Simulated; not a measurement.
# Run report: CH$_{2}$F$_{3}$Si (charge +1), single-point calculation

- system: CH$_{2}$F$_{3}$Si, charge +1
- method: SVWN5/def2-SVP, RKS

The geometry was optimised with wB97X-V/def2-SVP.

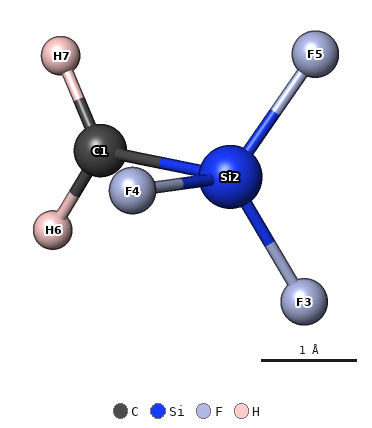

Figure 1. The structure (ball-and-stick view, seen at a tilt; atoms are numbered from 1 in the order of the input).

### Input
```yaml
crystal:
  periodic: [false, false, false]
  atoms:
    - {symbol: C, position_ang: [-0.676462, 0.382733, 0.747487]}
    - {symbol: Si, position_ang: [0.556638, -0.249914, -0.611326]}
    - {symbol: F, position_ang: [0.020324, 0.237897, -2.005505]}
    - {symbol: F, position_ang: [0.309603, -1.780455, -0.295234]}
    - {symbol: F, position_ang: [1.987541, 0.284476, -0.242179]}
    - {symbol: H, position_ang: [-1.760780, 0.511726, 0.559824]}
    - {symbol: H, position_ang: [-0.375565, 0.545436, 1.801332]}
basis:
  gaussian: {orbitals: def2-SVP}
hamiltonian: {xc: {name: SVWN5}}
total_charge: 1
```

Machine: 1 thread of Arm Neoverse V2, 128 GiB of memory available, shared host.

Run as:
```bash
dft run run.yaml --threads 1 --pin off --max-ram 3480MiB --events-out events.jsonl --progress --plain --runs-dir runs
```

### Log
```
Functional definition: SVWN5
  name "SVWN5"
  exchange = slater_x
  correlation = vwn5_c
914 factors; their error is unknown
mean field evaluation 1: about -16976.2443 eV, gradient 8.8e1 eV
mean field evaluation 2: about -16884.3488 eV, gradient 2.3e2 eV
mean field evaluation 4: about -16988.1760 eV, gradient 6.3e0 eV
mean field evaluation 8: about -16988.2781 eV, gradient 1.1e-1 eV
mean field evaluation 16: about -16988.2108 eV, gradient 1.7e-4 eV
mean field -16988.21079094 eV, -624.3052315443 hartree, gradient 1.3e-5 eV, S^2 0.000000; 0 other end points of the search recorded, 0 dependent functions left out
reference -16988.21081574 eV, -624.3052324557 hartree; 24, 24 occupied and 60, 60 virtual orbitals, 914 factors
Total energy: -16988.21081574 eV, -624.3052324557 hartree
```

### Summary

```tsv
quantity	value
outcome	converged
total energy	−624.305232 hartree
basis functions	84
SCF solution under orbital rotations	stable
wall time	1.1 s
peak memory	0.1 GiB
```
